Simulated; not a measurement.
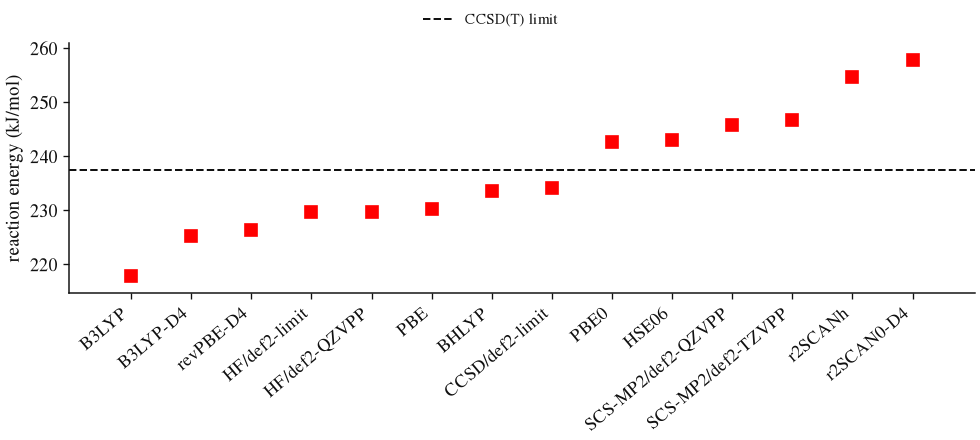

Electronic reaction energy of GeH₃Cl ([Cl][GeH3]) → HCl (Cl) + GeH₂ ([GeH2]) [singlet] (SMILES in brackets) at several levels (functionals in def2-TZVPP unless a basis is named), isolated molecules at PBE0-D4 triple-zeta geometries, minima by their frequencies, no zero-point or thermal terms. The line is frozen-core CCSD(T) at the basis limit (MP2 extrapolated from triple and quadruple zeta, plus CCSD(T) less MP2 in a smaller set). No dispersion term is added to B3LYP, PBE, BHLYP, PBE0, HSE06 and r2SCANh. The distance of SCS-MP2/def2-QZVPP and SCS-MP2/def2-TZVPP to the limit includes basis error.

### What range do the values span, the line included?

From 217.9 kJ/mol (B3LYP) to 257.7 kJ/mol (r2SCAN0-D4).

### Give the values.

| level | kJ/mol | less CCSD(T) limit |
| --- | --- | --- |
| B3LYP | 217.9 | −19.6 |
| B3LYP-D4 | 225.3 | −12.2 |
| revPBE-D4 | 226.3 | −11.2 |
| HF/def2-limit | 229.6 | −7.9 |
| HF/def2-QZVPP | 229.7 | −7.8 |
| PBE | 230.3 | −7.2 |
| BHLYP | 233.6 | −3.9 |
| CCSD/def2-limit | 234.1 | −3.3 |
| PBE0 | 242.7 | 5.2 |
| HSE06 | 242.9 | 5.5 |
| SCS-MP2/def2-QZVPP | 245.8 | 8.3 |
| SCS-MP2/def2-TZVPP | 246.7 | 9.2 |
| r2SCANh | 254.6 | 17.2 |
| r2SCAN0-D4 | 257.7 | 20.2 |
| CCSD(T) limit | 237.5 | 0.0 |

Known limits of this run: no scalar relativity up to krypton; outer-core shells are correlated without core-valence functions, which makes the correlated values less sure.
